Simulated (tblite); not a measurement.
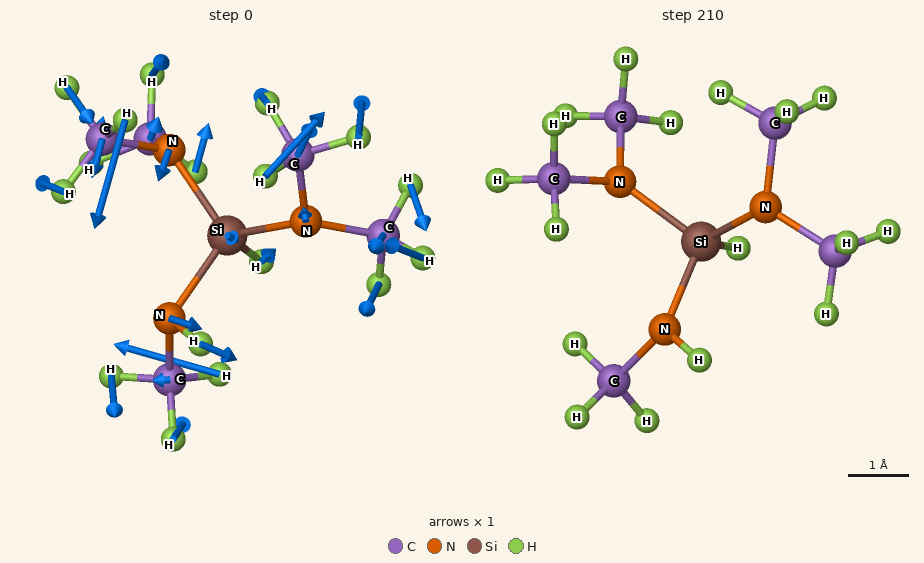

The structure of C5H17N3Si before (left) and after (right) a relaxation, at one scale. The blue arrows give the displacements, at their true length.

A ball-and-stick model, seen at a tilt.

Level of theory: tblite, GFN2-xTB geometry optimisation, gas phase. 

Q: What changed between the two?

A: The largest move after the best rigid fit is that of an H atom, 1.96 Å. By element the largest moves are H 1.96 Å, C 1.00 Å, N 0.62 Å, Si 0.33 Å. Among the contacts that change: N–Si 1.794 → 1.720 Å, N–Si 1.771 → 1.718 Å, H–N 1.059 → 1.007 Å, C–H 1.126 → 1.098 Å. Among the angles between lasting bonds that change: C–N–Si 109.3° → 122.1°, Si–N–H 107.0° → 117.9°, N–Si–H 104.9° → 114.8°. Among other motions, groups turn about C–N by about 70°, N–Si by about 55°. Over 210 geometry steps the energy falls by 27.7 kcal/mol. The run took 1.9 s on 1 thread of Arm Neoverse V2, on a shared host.
